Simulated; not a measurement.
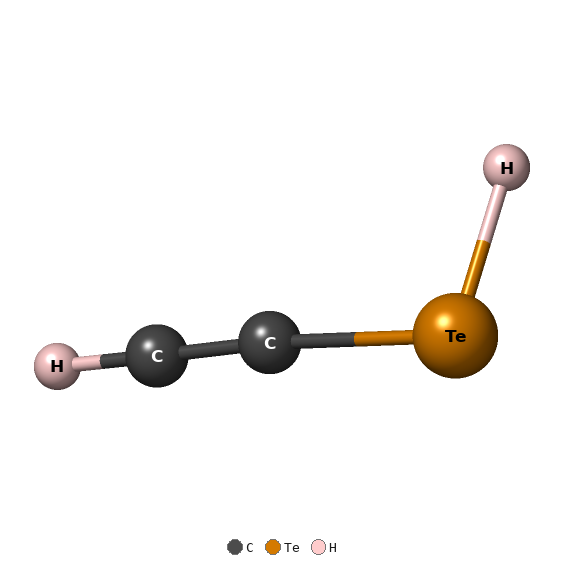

The picture shows the input geometry.

Input file:

```yaml
crystal:
  periodic: [false, false, false]
  atoms:
    - {symbol: C, position_ang: [-0.735693, -1.112608, 0.392483]}
    - {symbol: C, position_ang: [0.097281, -0.298471, 0.084466]}
    - {symbol: Te, position_ang: [1.600588, 0.958915, -0.399654]}
    - {symbol: H, position_ang: [-1.481674, -1.823554, 0.662196]}
    - {symbol: H, position_ang: [0.569299, 2.202019, -0.780791]}
basis:
  gaussian: {orbitals: def2-SVP}
hamiltonian: {xc: {name: revPBE}}
md: {timestep: 0.5 fs, n_steps: 50, ensemble: nvt_nose_hoover, temperature: 1000, initial_velocities: maxwell_boltzmann, seed: 340}
```

Command:

```sh
dft run in.yaml --threads 2 --pin off --events-out ev --progress --plain --max-ram 4352MiB
```

Result (its end):

```
mean field -9396.04838496 eV, -345.2984092768 hartree, gradient 1.2e-5 eV, S^2 0.000000; 1 other end points of the search recorded, 0 dependent functions left out
the calculation of the forces begins
reference -9396.04841974 eV, -345.2984105550 hartree; 19, 19 occupied and 45, 45 virtual orbitals, 752 factors
md step    50: t =    25.00 fs  T =   696.5 K  F+E_penalty+E_count = -9396.04838496 eV  E_kin = 0.270071 eV  conserved = -9395.78316212 eV  (26 SCF iters)
Total energy: -9396.04841974 eV, -345.2984105550 hartree
Atom 0 at    -0.806336    -1.176449     0.496095 Å, force     0.786627     0.509739    -1.085442 eV/Å
Atom 1 at     0.010364    -0.356876    -0.016177 Å, force    -0.988478    -0.971351     1.158862 eV/Å
Atom 2 at     1.615645     0.970827    -0.400068 Å, force    -1.086288    -0.089298    -0.039979 eV/Å
Atom 3 at    -1.547848    -2.001884     0.706674 Å, force     0.946678     1.158414    -0.200244 eV/Å
Atom 4 at     0.606926     2.329035    -0.808227 Å, force     0.341462    -0.607505     0.166803 eV/Å
Dipole moment:     0.102753     0.089332    -0.021889 e Å
```

The calculation finished and met its thresholds.

Timing: the calculation behind this (5 atoms in its input) took 39 s on 2 threads of Arm Neoverse V1. The host was shared, and the program was a development build.
